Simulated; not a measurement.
# CoHg3: one candidate structure, part 2 of 3

Where does CoHg3 go from the start given, Cu3Au (L1_2) type (Pm-3m, No. 221)?

DFT PBE, scalar-relativistic, plane waves, PAW. Earlier steps stand in the parts before.

### 3 Relaxing cell and atoms (candidate A)

Input file input.yaml:

```yaml
crystal:
  lattice:
    - [4.3675622198, 0.0, 0.0]
    - [0.0, 4.3675622198, 0.0]
    - [0.0, 0.0, 4.3675622198]
  atoms:
    - { symbol: Co, position: [0.0, 0.0, 0.0], spin: 1.81 }
    - { symbol: Hg, position: [0.0, 0.5, 0.5] }
    - { symbol: Hg, position: [0.5, 0.0, 0.5] }
    - { symbol: Hg, position: [0.5, 0.5, 0.0] }
basis:
  ecutwfc: 420
kpoints:
  mp_grid: { grid: [10, 10, 10] }
hamiltonian:
  xc: pbe
scf:
  occupations: { method: gaussian, width: 0.1 }
output:
  forces: true
  stress: true
  eigenvalues: true
  populations: true
magnetization:
  spin_polarized: true
relax:
  adjacent_minimum: "off"
  f_tol: 0.01
  max_steps: 80
  cell: { stress_tol: 0.05 }
```

Launch:

```
> dft run input.yaml --threads 1 --pin off --max-ram 2560MiB --backend cpu --events-out ev --progress --plain --runs-dir out
```

Log:

```text
Warning: RAYON_NUM_THREADS=1 ignored (pool sized by the plan → 1); use --threads N
Engine: dft, x86_64-unknown-linux-gnu
Pseudopotentials: kind: paw
Pseudopotential: Co, paw, valence charge 17, recommended cutoff 420 eV (normal), Co.paw
Pseudopotential: Hg, paw, valence charge 20, recommended cutoff 420 eV (normal), Hg.paw
Functional definition: PBE
  parameter kappa = 0.804
  parameter beta = 0.06672455060314922
  exchange = pbe_x(kappa = kappa, mu = beta*pi^2/3)
  correlation = pbe_c(beta = beta)
Crystal: 4 atoms, lattice volume = 83.314 Å³
Basis set: ecut = 420 eV, 1647 PW (Γ), exchange–correlation on 60×60×60 points (8 copies of the dense FFT grid, shifted against one another)
Bands: 48, of which v1, the nominal top of the filled ones, is band 39 counted from 1 (38 counted from 0)
Symmetry: 48 space group operations
Space group: Pm-3m (ITA 221), of the structure as read, at distance tolerance 4.4e-5 Å
Magnetic group: BNS 221.92 (UNI 1594), of the structure as read, at distance tolerance 4.4e-5 Å
k-points: 56 of 1000
Non-local potential: Co, projectors of the file, l = 0: 3, l = 1: 2, l = 2: 3, l = 3: 1
Non-local potential: Hg, projectors of the file, l = 0: 3, l = 1: 2, l = 2: 2, l = 3: 1
PAW form: soft (Blöchl's): semilocal exchange-correlation on the pseudo side does not see the compensation charge
PAW one-centre angular grid: Co, 590 points (default); XC on 64 Gauss nodes
PAW one-centre angular grid: Hg, 590 points (default); XC on 64 Gauss nodes
Initial density: superposition of atomic densities (chi_scale 0.1, normalization cell)
Starting moments: Σ|m| = 1.81 μB on 1 of 4 sites
Initial wavefunctions: pseudopotential atomic-orbital guess
Functional: x = pbe(κ = 0.804, μ = 0.2195149727645171), c = pbe(β = 0.06672455060314922)
SCF iter   1: F=—  HF=-46563.478057 eV  |F-HF|=—  |Δ(HF+E_count)|=         —  Δρ=3.92e-2 (↑3.92e-2 ↓3.55e-2)  dr2=5.97e0  dr2_m=8.33e-3  M=1.613 μB ∫|m|=1.829 μB  β_m=0.30  ethr=3.10e-3  ⟨swp⟩=6.4  Hψ=18353  notcnv=0  defer=14
Mixer restart at iter 1: flushing history
preconditioner: auto → Kerker (q_TF=auto, 2.693 Å⁻¹)  [metal: Δε(μ)=0.004 eV  Ē_g=10.150 eV  σ=0.100 eV  W_gap=0.02  n_scr=26 (ndim 8)  ℏωp=27.3 eV  f_vac=0.000  D(μ)=5.51/eV (n_scr^D=56)]
spin=Collinear: Kerker preconditioning applied to the charge; magnetization (m = ρ↑ − ρ↓) channel mixes plain (no charge-response kernel on spin).
SCF iter   2: F=—  HF=-46564.385787 eV  |F-HF|=—  |Δ(HF+E_count)|=   9.08e-1  Δρ=1.82e-2 (↑1.76e-2 ↓1.82e-2)  dr2=2.31e0  dr2_m=1.66e-3  M=1.605 μB ∫|m|=1.839 μB  β_m=0.44  ethr=3.10e-3  ⟨swp⟩=2.2  Hψ=7660  notcnv=0  defer=361
SCF iter   3: F=—  HF=-46564.634530 eV  |F-HF|=—  |Δ(HF+E_count)|=   2.49e-1  Δρ=1.45e-2 (↑9.28e-3 ↓1.45e-2)  dr2=1.10e0  dr2_m=8.24e-3  M=1.523 μB ∫|m|=1.783 μB  β_m=0.50  ethr=3.00e-3  ⟨swp⟩=2.2  Hψ=6922  notcnv=0  defer=369
SCF iter   4: F=—  HF=-46564.462956 eV  |F-HF|=—  |Δ(HF+E_count)|=   1.72e-1  Δρ=9.60e-3 (↑9.60e-3 ↓5.80e-3)  dr2=1.22e-1  dr2_m=5.81e-3  M=1.474 μB ∫|m|=1.765 μB  β_m=0.75  ethr=1.43e-3  ⟨swp⟩=2.9  Hψ=7652  notcnv=0  defer=367
SCF iter   5: F=—  HF=-46564.530799 eV  |F-HF|=—  |Δ(HF+E_count)|=         —  Δρ=1.45e-2 (↑1.90e-3 ↓1.45e-2)  dr2=1.21e-1  dr2_m=4.03e-2  M=1.622 μB ∫|m|=1.917 μB  β_m=0.75  ethr=1.58e-4  ⟨swp⟩=2.0  Hψ=10934  notcnv=0  defer=359
Mixer restart at iter 5: flushing history
SCF iter   6: F=—  HF=-46564.570322 eV  |F-HF|=—  |Δ(HF+E_count)|=   3.95e-2  Δρ=8.42e-3 (↑8.42e-3 ↓3.37e-3)  dr2=4.62e-2  dr2_m=5.45e-3  M=1.619 μB ∫|m|=1.914 μB  β_m=0.68  ethr=1.57e-4  ⟨swp⟩=2.0  Hψ=10052  notcnv=0  defer=360
SCF iter   7: F=—  HF=-46564.548884 eV  |F-HF|=—  |Δ(HF+E_count)|=   2.14e-2  Δρ=7.66e-3 (↑8.77e-4 ↓7.66e-3)  dr2=4.47e-2  dr2_m=9.65e-3  M=1.672 μB ∫|m|=1.967 μB  β_m=0.71  ethr=6.00e-5  ⟨swp⟩=2.0  Hψ=10937  notcnv=0  defer=360
SCF iter   8: F=—  HF=-46564.546967 eV  |F-HF|=—  |Δ(HF+E_count)|=   1.92e-3  Δρ=5.28e-4 (↑2.88e-4 ↓5.28e-4)  dr2=2.95e-4  dr2_m=2.20e-5  M=1.661 μB ∫|m|=1.958 μB  β_m=0.84  ethr=5.81e-5  ⟨swp⟩=2.0  Hψ=6547  notcnv=0  defer=359
SCF iter   9: F=—  HF=-46564.547235 eV  |F-HF|=—  |Δ(HF+E_count)|=   2.68e-4  Δρ=6.57e-4 (↑2.55e-4 ↓6.57e-4)  dr2=4.65e-4  dr2_m=3.81e-5  M=1.652 μB ∫|m|=1.949 μB  β_m=0.84  ethr=3.83e-7  ⟨swp⟩=2.0  Hψ=7807  notcnv=0  defer=357
SCF iter  10: F=—  HF=-46564.547242 eV  |F-HF|=—  |Δ(HF+E_count)|=   7.69e-6  Δρ=1.64e-4 (↑1.52e-4 ↓1.64e-4)  dr2=6.93e-5  dr2_m=2.01e-7  M=1.652 μB ∫|m|=1.949 μB  β_m=0.87  ethr=3.83e-7  ⟨swp⟩=2.0  Hψ=5895  notcnv=0  defer=357
SCF iter  11: F=—  HF=-46564.547232 eV  |F-HF|=—  |Δ(HF+E_count)|=   1.03e-5  Δρ=4.21e-5 (↑2.35e-5 ↓4.21e-5)  dr2=2.17e-6  dr2_m=4.73e-7  M=1.654 μB ∫|m|=1.951 μB  β_m=0.93  ethr=9.00e-8  ⟨swp⟩=2.0  Hψ=9373  notcnv=0  defer=357
SCF iter  12: F=—  HF=-46564.547233 eV  |F-HF|=—  |Δ(HF+E_count)|=   3.53e-7  Δρ=4.29e-5 (↑5.21e-6 ↓4.29e-5)  dr2=8.12e-7  dr2_m=3.62e-7  M=1.654 μB ∫|m|=1.951 μB  β_m=0.97  ethr=2.82e-9  ⟨swp⟩=2.0  Hψ=7907  notcnv=0  defer=357
SCF iter  13: F=—  HF=-46564.547234 eV  |F-HF|=—  |Δ(HF+E_count)|=   1.44e-6  Δρ=4.23e-5 (↑1.21e-5 ↓4.23e-5)  dr2=3.20e-7  dr2_m=4.79e-7  M=1.655 μB ∫|m|=1.951 μB  β_m=0.98  ethr=1.06e-9  ⟨swp⟩=2.0  Hψ=9421  notcnv=0  defer=357
SCF iter  14: F=—  HF=-46564.547234 eV  |F-HF|=—  |Δ(HF+E_count)|=   1.81e-7  Δρ=4.05e-5 (↑8.09e-6 ↓4.05e-5)  dr2=3.03e-7  dr2_m=3.84e-7  M=1.655 μB ∫|m|=1.951 μB  β_m=0.99  ethr=4.16e-10  ⟨swp⟩=1.4  Hψ=5431  notcnv=0  defer=357
SCF iter  15: F=-46564.547236 eV  HF=-46564.547236 eV  |F-HF|=8.40e-8  |Δ(HF+E_count)|=   1.93e-6  Δρ=4.47e-5 (↑1.58e-5 ↓4.47e-5)  dr2=7.91e-7  dr2_m=3.02e-7  M=1.655 μB ∫|m|=1.951 μB  β_m=0.92  ethr=3.94e-10  ⟨swp⟩=2.3  Hψ=9467  notcnv=0  defer=357
SCF iter  16: F=-46564.547241 eV  HF=-46564.547241 eV  |F-HF|=4.13e-7  |Δ(HF+E_count)|=   4.78e-6  Δρ=5.52e-5 (↑5.81e-6 ↓5.52e-5)  dr2=6.90e-7  dr2_m=5.62e-7  M=1.657 μB ∫|m|=1.951 μB  β_m=0.99  ethr=3.94e-10  ⟨swp⟩=2.4  Hψ=9489  notcnv=0  defer=357
SCF iter  17: F=-46564.547256 eV  HF=-46564.547254 eV  |F-HF|=1.54e-6  |Δ(HF+E_count)|=   1.34e-5  Δρ=7.71e-5 (↑9.67e-6 ↓7.71e-5)  dr2=9.11e-7  dr2_m=1.15e-6  M=1.660 μB ∫|m|=1.951 μB  β_m=1.00  ethr=3.94e-10  ⟨swp⟩=3.0  Hψ=12267  notcnv=0  defer=357
SCF iter  18: F=-46564.547297 eV  HF=-46564.547294 eV  |F-HF|=3.57e-6  |Δ(HF+E_count)|=   3.96e-5  Δρ=1.23e-4 (↑2.22e-5 ↓1.23e-4)  dr2=2.38e-6  dr2_m=3.20e-6  M=1.665 μB ∫|m|=1.951 μB  β_m=1.00  ethr=3.94e-10  ⟨swp⟩=3.1  Hψ=12331  notcnv=0  defer=357
SCF iter  19: F=-46564.547410 eV  HF=-46564.547404 eV  |F-HF|=6.09e-6  |Δ(HF+E_count)|=   1.10e-4  Δρ=1.90e-4 (↑4.98e-5 ↓1.90e-4)  dr2=6.58e-6  dr2_m=8.85e-6  M=1.677 μB ∫|m|=1.953 μB  β_m=1.00  ethr=3.94e-10  ⟨swp⟩=3.7  Hψ=13090  notcnv=0  defer=357
SCF iter  20: F=-46564.547551 eV  HF=-46564.547577 eV  |F-HF|=2.64e-5  |Δ(HF+E_count)|=   1.73e-4  Δρ=4.23e-4 (↑1.90e-4 ↓4.23e-4)  dr2=5.73e-5  dr2_m=6.89e-5  M=1.699 μB ∫|m|=1.958 μB  β_m=1.00  ethr=3.94e-10  ⟨swp⟩=3.9  Hψ=14015  notcnv=0  defer=357
SCF iter  21: F=-46564.547327 eV  HF=-46564.547357 eV  |F-HF|=3.01e-5  |Δ(HF+E_count)|=   2.20e-4  Δρ=9.95e-4 (↑5.48e-4 ↓9.95e-4)  dr2=1.79e-4  dr2_m=4.40e-4  M=1.740 μB ∫|m|=1.971 μB  β_m=1.00  ethr=3.94e-10  ⟨swp⟩=4.0  Hψ=14434  notcnv=0  defer=357  recentre
SCF iter  22: F=-46564.547581 eV  HF=-46564.547599 eV  |F-HF|=1.83e-5  |Δ(HF+E_count)|=   2.42e-4  Δρ=4.72e-4 (↑2.91e-4 ↓4.72e-4)  dr2=4.51e-5  dr2_m=1.10e-4  M=1.717 μB ∫|m|=1.963 μB  β_m=0.59  ethr=3.94e-10  ⟨swp⟩=3.8  Hψ=14226  notcnv=0  defer=357
SCF iter  23: F=-46564.547483 eV  HF=-46564.547476 eV  |F-HF|=7.09e-6  |Δ(HF+E_count)|=   1.23e-4  Δρ=1.61e-4 (↑2.03e-5 ↓1.61e-4)  dr2=3.81e-6  dr2_m=5.16e-6  M=1.685 μB ∫|m|=1.954 μB  β_m=0.97  ethr=3.94e-10  ⟨swp⟩=4.0  Hψ=14441  notcnv=0  defer=357  recentre
SCF iter  24: F=-46564.547459 eV  HF=-46564.547452 eV  |F-HF|=7.12e-6  |Δ(HF+E_count)|=   2.39e-5  Δρ=1.68e-4 (↑9.06e-6 ↓1.68e-4)  dr2=3.83e-6  dr2_m=5.65e-6  M=1.682 μB ∫|m|=1.954 μB  β_m=1.00  ethr=3.94e-10  ⟨swp⟩=2.7  Hψ=10035  notcnv=0  defer=357  recentre
SCF iter  25: F=-46564.547572 eV  HF=-46564.547586 eV  |F-HF|=1.43e-5  |Δ(HF+E_count)|=   1.34e-4  Δρ=1.81e-4 (↑4.62e-5 ↓1.81e-4)  dr2=2.24e-5  dr2_m=4.33e-6  M=1.701 μB ∫|m|=1.958 μB  β_m=0.20  ethr=3.94e-10  ⟨swp⟩=3.8  Hψ=13753  notcnv=0  defer=357  recentre
SCF iter  26: F=-46564.547595 eV  HF=-46564.547594 eV  |F-HF|=9.46e-7  |Δ(HF+E_count)|=   8.00e-6  Δρ=2.43e-4 (↑1.56e-4 ↓2.43e-4)  dr2=1.05e-5  dr2_m=2.92e-5  M=1.720 μB ∫|m|=1.963 μB  β_m=0.91  ethr=3.94e-10  ⟨swp⟩=3.8  Hψ=13822  notcnv=0  defer=357
SCF iter  27: F=-46564.547610 eV  HF=-46564.547610 eV  |F-HF|=2.27e-7  |Δ(HF+E_count)|=   1.54e-5  Δρ=4.64e-5 (↑1.47e-5 ↓4.64e-5)  dr2=1.18e-6  dr2_m=3.87e-7  M=1.707 μB ∫|m|=1.960 μB  β_m=0.95  ethr=3.94e-10  ⟨swp⟩=3.4  Hψ=12473  notcnv=0  defer=357
SCF iter  28: F=-46564.547614 eV  HF=-46564.547615 eV  |F-HF|=2.21e-7  |Δ(HF+E_count)|=   4.68e-6  Δρ=2.94e-5 (↑1.34e-5 ↓2.94e-5)  dr2=3.26e-7  dr2_m=3.28e-7  M=1.713 μB ∫|m|=1.961 μB  β_m=0.89  ethr=3.94e-10  ⟨swp⟩=3.0  Hψ=12327  notcnv=0  defer=357
SCF iter  29: F=-46564.547614 eV  HF=-46564.547614 eV  |F-HF|=7.11e-8  |Δ(HF+E_count)|=   7.33e-7  Δρ=2.22e-5 (↑9.80e-6 ↓2.22e-5)  dr2=1.42e-7  dr2_m=1.13e-7  M=1.714 μB ∫|m|=1.962 μB  β_m=0.94  ethr=3.94e-10  ⟨swp⟩=2.0  Hψ=9437  notcnv=0  defer=357
SCF iter  30: F=-46564.547615 eV  HF=-46564.547615 eV  |F-HF|=1.99e-8  |Δ(HF+E_count)|=   1.01e-6  Δρ=4.02e-6 (↑2.09e-6 ↓4.02e-6)  dr2=2.43e-8  dr2_m=8.27e-10  M=1.712 μB ∫|m|=1.961 μB  β_m=0.84  ethr=1.85e-10  ⟨swp⟩=2.8  Hψ=9746  notcnv=0  defer=357
SCF iter  31: F=-46564.547615 eV  HF=-46564.547615 eV  |F-HF|=1.62e-9  |Δ(HF+E_count)|=   4.70e-8  Δρ=5.94e-6 (↑1.04e-6 ↓5.94e-6)  dr2=1.16e-8  dr2_m=8.65e-9  M=1.713 μB ∫|m|=1.961 μB  ethr=3.16e-11  ⟨swp⟩=7.9  Hψ=21351  notcnv=0
at 9 of the mixer's solves, the last at iteration 27, it left a direction of its history that read negative out of its fit and stepped the other way along it
SCF 1 converged in 31 iterations: F = -46564.547615 eV  dr2 = 1.16e-8
relax step   1: F+E_penalty+E_count = -46564.54761473 eV  Δ(F+E_penalty+E_count) = +0.000e0 eV  max|allowed force component| = 2.485e-28 eV/Å  Δτ_max = 0.0000 Å  P = -3.634 GPa  Ω = 83.314 Å³  (31 SCF iters, dr2 threshold 1.00e-7 eV, accepted)
[... 21 lines left out ...]
relax step   2: F+E_penalty+E_count = -46564.61820614 eV  Δ(F+E_penalty+E_count) = -7.059e-2 eV  max|allowed force component| = 2.627e-28 eV/Å  Δτ_max = 0.0000 Å  P = +1.170 GPa  Ω = 76.400 Å³  energy of the carried Pulay correction = +2.848e-3 eV  (12 SCF iters, dr2 threshold 4.00e-7 eV, accepted)
[... 14 lines left out ...]
relax step   3: F+E_penalty+E_count = -46564.62175416 eV  Δ(F+E_penalty+E_count) = -3.548e-3 eV  max|allowed force component| = 2.153e-29 eV/Å  Δτ_max = 0.0000 Å  P = -0.273 GPa  Ω = 77.975 Å³  energy of the carried Pulay correction = +2.178e-3 eV  (9 SCF iters, dr2 threshold 4.00e-7 eV, accepted)
[... 13 lines left out ...]
relax step   4: F+E_penalty+E_count = -46564.62215841 eV  Δ(F+E_penalty+E_count) = -4.043e-4 eV  max|allowed force component| = 2.420e-29 eV/Å  Δτ_max = 0.0000 Å  P = -0.005 GPa  Ω = 77.663 Å³  energy of the carried Pulay correction = +2.310e-3 eV  (8 SCF iters, dr2 threshold 1.87e-7 eV, accepted)
[... 18 lines left out ...]
relax step   5: F+E_penalty+E_count = -46564.61978383 eV  Δ(F+E_penalty+E_count) = +2.375e-3 eV  max|allowed force component| = 1.361e-29 eV/Å  Δτ_max = 0.0000 Å  P = -0.001 GPa  Ω = 77.663 Å³  stress off target by 1.15e-3 GPa  SCF on the basis re-selected at this cell (its energy is not comparable with the rows above)  (13 SCF iters)
basis re-selected at this cell: Δ(F+E_penalty+E_count) = +2.375e-3 eV, ΔP = +0.004 GPa vs the last step (what re-selecting the basis moved, of the pressure what is left beyond the Pulay correction that the steps carried, after the strain that the cell walked since its last selection, with what the two solves' SCF thresholds leave and, on support functions, any second-order correction that the steps lacked; it is no measure of the basis error at this ecutwfc). This SCF's stress stands 1.15e-3 GPa from its target on what of the cell is left free (relax.cell.stress_tol is 5.00e-2 GPa) and its largest allowed force component is 1.36e-29 eV/Å (relax.f_tol is 1.00e-2 eV/Å): within both
SCF converged after 13 iterations
Magnetization: 1.4494 μB (39.2247 up, 37.7753 down)
Absolute magnetization: 1.7846 μB (∫|ρ↑−ρ↓|, with the PAW one-centre terms)
Spin contamination: 0.1255 ħ² per cell (⟨S²⟩ above its minimum at these occupations)
Per-site moments (μB) at R_I (Å): [(1.5795111348836786, 1.2444592741964307), (-0.014313102582793011, 1.2444592741964307), (-0.014313102582793447, 1.2444592741964307), (-0.014313102582793254, 1.2444592741964307)]
Free energy (F): -46564.619784 eV
Harris-Foulkes:  -46564.619784 eV  (|F-HF|=7.28e-12)
Internal energy: -46564.599581 eV  (E = F + TS)
E sigma→0 (E₀):  -46564.609682 eV
Entropy (-TS):   -0.020203 eV (-5.051 meV/atom)
Fermi energy:    16.669799 eV
--- Per-component energies (eV) ---
  E_band       = -1348.329383
  E_kinetic    = 2259.136837
  E_local      = -10201.570618  (includes V_loc(G=0)·N_el)
  E_nonlocal   = 682.201525
  E_hartree    = 4361.216972
  E_xc         = -818.268971
  E_vxc        = -989.567958  (∫ρ·V_xc dr)
  E_paw        = -31353.367222  (= ΣΔE_a)
  E_vpaw       = -1820.966153  (= ΣTr[D̂ρ^β])
  E_aug_tail   = 0.002829  (compensation charges beyond the density's cutoff)
  E_ewald      = -11493.950931
  E_smearing   = -0.020203  (= −TS)
  E_closure    = -0.000000  (closes the sum)
  Σ components = -46564.619784   (vs F -46564.619784, Δ=0.00e0)
--- Forces (eV/Å), atoms counted from 1 ---
  atom   1  Co     0.00000000    -0.00000000    -0.00000000
  atom   2  Hg     0.00000000    -0.00000000    -0.00000000
  atom   3  Hg    -0.00000000    -0.00000000    -0.00000000
  atom   4  Hg    -0.00000000    -0.00000000     0.00000000
  max |Σ_I F_I| component: 3.81e-29 eV/Å
--- Stress (GPa, compression-positive) ---
       -0.001147       0.000000      -0.000000
        0.000000      -0.001147       0.000000
       -0.000000       0.000000      -0.001147
  P = ⅓ Tr σ = -0.0011 GPa (-0.011 kbar)
--- Band table (eV; the first three rows and the last of 112) ---
  k-point 0 ↑: bands = ["-98.6302", "-98.6266", "-98.6266", "-78.5932", "-47.1099", "-47.1099", "-47.1099", "-47.0541", "-47.0541", "-47.0541", "-47.0438", "-47.0438", "-47.0438", "-41.9143", "-41.9143", "-41.9143", "6.6449", "7.8527", "8.0893", "8.0893", "8.0893", "8.4320", "8.4320", "9.6561", "9.6561", "9.6561", "10.1768", "10.1768", "10.6789", "10.8714", "10.8714", "10.8714", "14.8931", "14.8931", "15.1990", "15.1990", "15.1990", "16.4137", "16.4137", "16.4137", "18.3930", "18.3930", "20.6908", "24.4805", "24.4805", "24.4805", "24.7395", "24.7395"]
[... 3 lines left out ...]
--- Relaxed structure (4 steps of the walk, 4 accepted, 1 SCFs on fresh bases) ---
  F+E_penalty+E_count = -46564.61978383 eV   max|allowed force component| = 1.361e-29 eV/Å   (the final SCF, on the basis selected at the relaxed cell)
  cell:  # Å, volume = 77.6632 Å³
    - [4.26649983852017, 1.3240768367662246e-34, 1.2037062152420224e-33]
    - [1.3240768367662246e-34, 4.26649983852017, 0.0]
    - [1.2037062152420224e-33, 0.0, 4.26649983852017]
  atoms:
    - { symbol: Co, position: [-2.0725224468664514e-33, 8.819244454741511e-35, -8.819244454747528e-35] }
    - { symbol: Hg, position: [1.631560224128527e-33, 0.5, 0.5] }
    - { symbol: Hg, position: [0.5, 2.057823706107289e-34, 0.5] }
    - { symbol: Hg, position: [0.5, 0.5, 2.939748151585183e-35] }
--- Löwdin populations: 4 sites ---
  site symbol       q [e]    m [muB]
     0     Co     17.0499     1.5513
     1     Hg     19.4729     0.0141
     2     Hg     19.4729     0.0141
     3     Hg     19.4729     0.0141
  spilling = 0.019887 (of n_electrons = 77.000000)
```

Wall time 2.5 min (1 thread of Intel Xeon Platinum 8488C (Sapphire Rapids), shared host); peak memory 0.63 GiB.

Step by step:

| step | energy from step 1 (eV/cell) | largest force component (eV/Å) | pressure (GPa) | volume (Å³) |
| --- | --- | --- | --- | --- |
| 1 | 0.0000 | 0.0000 | -3.63 | 83.31 |
| 2 | -0.0706 | 0.0000 | 1.17 | 76.40 |
| 3 | -0.0741 | 0.0000 | -0.27 | 77.98 |
| 4 | -0.0745 | 0.0000 | -0.01 | 77.66 |
| 5 | -0.0722 | 0.0000 | 0.00 | 77.66 |

Step 1 is the start. Step 5 repeats the geometry before it on a plane-wave basis chosen anew for that cell, so its energy need not be comparable with the rows above.

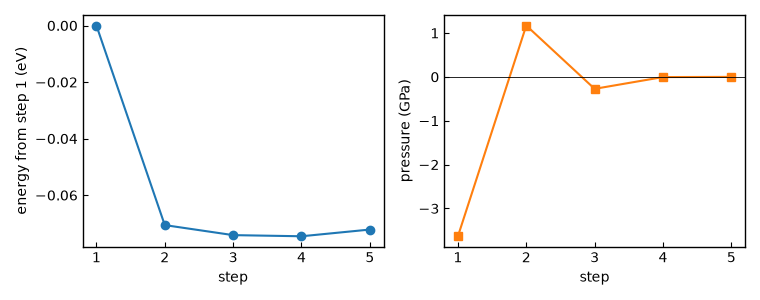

Energy and pressure along the relaxation.

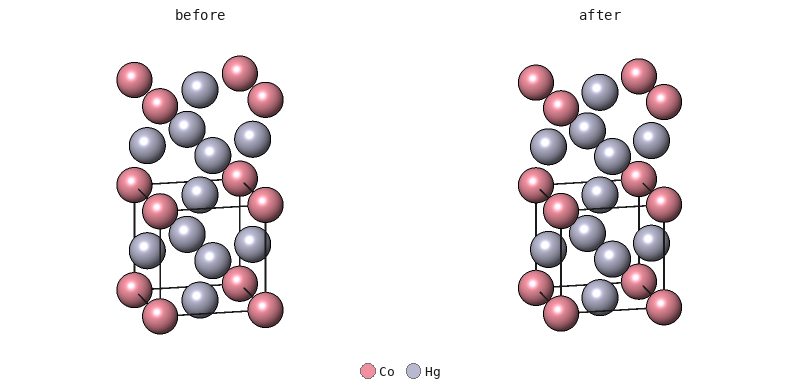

The structure before (left) and after (right) the relaxation, drawn at the same scale.

|  | before | after | change |
| --- | --- | --- | --- |
| a (Å) | 4.368 | 4.266 | -2.3 % |
| b (Å) | 4.368 | 4.266 | -2.3 % |
| c (Å) | 4.368 | 4.266 | -2.3 % |
| volume (Å³/atom) | 20.83 | 19.42 | -6.8 % |
| shortest distance (Å) | 3.088 | 3.017 | -2.3 % |
| space group (0.01 Å) | Pm-3m | Pm-3m | same |

The run keeps the 48 symmetry operations of the start, so it could not have lowered the symmetry.

Per atom:

| atom | moment in the atom's sphere (μB) | Löwdin electrons |
| --- | --- | --- |
| Co1 | 1.58 | 17.05 |
| Hg2 | -0.01 | 19.47 |
| Hg3 | -0.01 | 19.47 |
| Hg4 | -0.01 | 19.47 |

The Löwdin counts miss 1.53 of the 77 electrons, which the atomic orbitals do not span, so they are no charges.

(Continued in part 3 of 3.)
